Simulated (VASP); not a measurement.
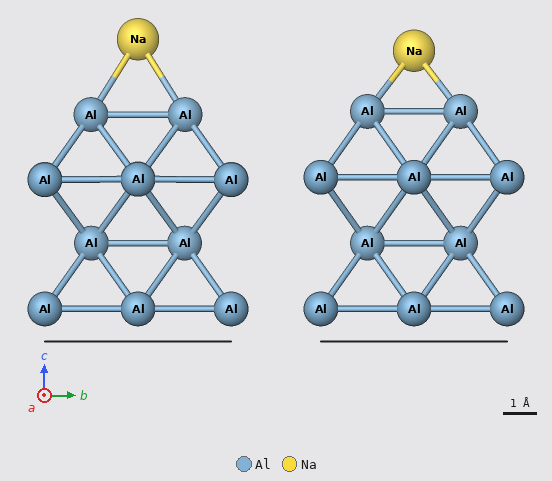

Two geometries of a slab of composition NaAl16, drawn at one scale. One is the start of a relaxation, the other its converged end. Style: ball-and-stick. Shown: the cell of the calculation, outlined in the plane, without the vacuum (origin shifted), along the a axis.

Method: VASP 6.6.1, Kohn-Sham DFT of a periodic cell, PBE with D3(BJ), VASP PAW PBE potentials, recommended. Set-up: plane-wave cutoff 400 eV; k-point mesh 6 × 6 × 1; occupations methfessel-paxton; smearing width 0.1 eV; no spin polarisation.

> Which one is relaxed?

The left one is the relaxed one. The run lets the atoms move in a fixed cell. 8 atoms are held fixed. The atom that moves furthest is the Na atom (0.35 Å along the normal (+c)). Largest moves by element: Na 0.35 Å, Al 0.10 Å. The cell stays as it was. Some distances before and after: Al–Na 2.755 → 3.092 Å, Al–Al 2.864 → 2.810 Å, Al–Al 2.864 → 2.895 Å, Al–Al 2.864 → 2.834 Å. Among the angles between lasting bonds that change: Al–Na–Al 94.6° → 82.9°, Al–Na–Al 62.6° → 55.8°. The energy falls by 0.389 eV per cell of the calculation in 7 geometry steps. The largest force component goes from 1.7 to 0.038 eV/Å.

Cost: the PBE+D3(BJ) relaxation behind this (17 atoms in its input) took 9.7 min (wall time) on 4 MPI ranks of Intel Xeon 6975P-C (Granite Rapids). Command: `mpirun -np 4 vasp_std > vasp.out`. The host was shared with other jobs, which can slow a run.
